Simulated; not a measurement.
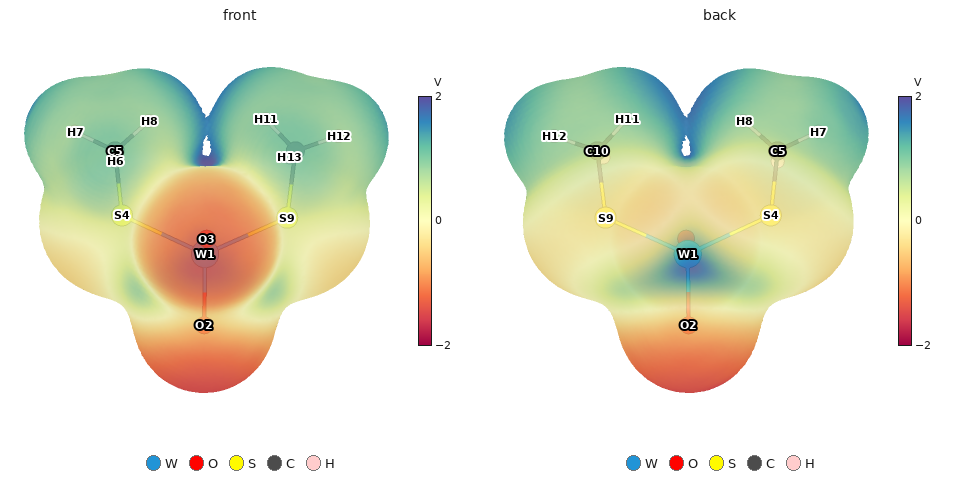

C2H6O2S2W (WO2(SMe)2). The electrostatic potential painted on the density surface at 0.002 e/bohr³, seen from the front and from behind; the colour scale runs from red (negative) to blue (positive).

Geometry: r2SCAN-D4/def2-SVP; core potentials replace the inner electrons of W.

The calculation used RKS PBE0-D4/def2-TZVP.

```csv
atom,x (Å),y (Å),z (Å)
W,-0.0486,-0.8014,1.4823
O,-0.3230,-1.5716,2.9912
O,1.6129,-0.8038,1.0294
S,-0.7088,1.4310,1.6787
C,0.2850,2.2225,0.3486
H,1.3531,2.0113,0.4942
H,0.1043,3.3028,0.4286
H,-0.0362,1.8818,-0.6450
S,-1.2305,-1.9984,-0.1387
C,-0.3707,-1.4830,-1.6807
H,-0.6789,-0.4707,-1.9761
H,-0.6785,-2.1918,-2.4613
H,0.7199,-1.5287,-1.5511
```

Q: Where is the surface potential most negative and most positive?

A: The most negative region (about −1.5 V) lies over O2, the most positive (about +1.8 V) over W1, C5 and H8. O2 is a likely acceptor of a hydrogen bond.

The PBE0-D4/def2-TZVP single point behind this (13 atoms in its input) needed 4.9 s (wall time) on one NVIDIA H100 GPU, with 2 threads of AMD EPYC 7R13. The host and GPU were shared with other jobs. The program was a development build.
